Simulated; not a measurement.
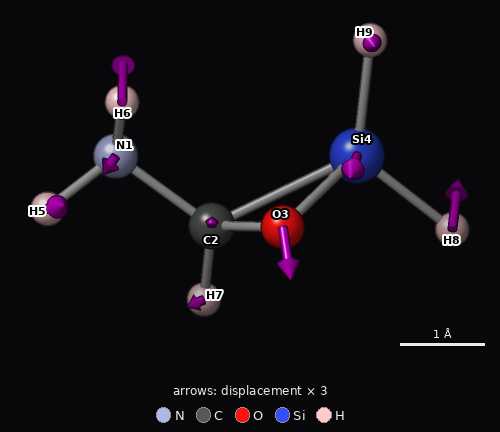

This is a relaxation of CH5NOSi (coarse preliminary run). The starting structure is drawn; purple arrows show the displacements, magnified 3 times. The two geometries are superimposed by the best rigid fit.

A ball-and-stick model, seen at a tilt.

The start comes from a force field.

The calculation used an electronic-structure code, RKS PBE-D4/def2-SVP.

Input
```yaml
crystal:
  periodic: [false, false, false]
  atoms:
    - {symbol: N, position_ang: [-0.455700, 1.440000, -0.036500]}
    - {symbol: C, position_ang: [-0.519200, 0.057700, -0.377800]}
    - {symbol: O, position_ang: [-0.428200, -0.778300, 0.738400]}
    - {symbol: Si, position_ang: [1.055500, -1.022800, -0.131200]}
    - {symbol: H, position_ang: [-1.462900, 1.809500, 0.031400]}
    - {symbol: H, position_ang: [-0.103800, 1.625400, 0.882700]}
    - {symbol: H, position_ang: [-1.124100, -0.245900, -1.194400]}
    - {symbol: H, position_ang: [0.993600, -2.409200, -0.648000]}
    - {symbol: H, position_ang: [2.133300, -0.522800, 0.718300]}
basis:
  gaussian: {orbitals: def2-SVP}
hamiltonian: {xc: pbe, dispersion: d4}
relax: {f_tol: 0.03, max_steps: 200}
```

Command:
```bash
dft run in.yaml --threads 2 --pin off --events-out ev --progress --plain --max-ram 4352MiB
```

### Which element moves most?

Hydrogen: up to 0.38 Å, against 0.23 Å for oxygen.

### What did the optimiser do to the structure, and how much energy did it gain?

H6 moves most after the best rigid fit: 0.38 Å. Largest moves by element: H 0.38 Å, O 0.23 Å, Si 0.21 Å, N 0.10 Å, C 0.04 Å. Near-neighbour distances that change, for instance: C2–O3 1.398 → 1.523 Å, C2–Si4 1.926 → 1.845 Å, C2–H7 1.061 → 1.108 Å, N1–H5 1.075 → 1.028 Å. Among the angles between lasting bonds that change: O3–Si4–H8 105.7° → 118.1°, H8–Si4–H9 123.7° → 112.5°, O3–Si4–H9 106.9° → 116.9°. Among other motions, torsion angles change about N1–C2 by about 25°. Over 7 accepted moves (8 points after the start) the energy falls by 0.510 eV. Largest force component: 3 eV/Å at the start, 0.018 eV/Å at the end. The line search rejected the trial step at point 6 of the run, counted from 0. Cost: 15 s on 2 threads of Arm Neoverse V1, on a shared host.
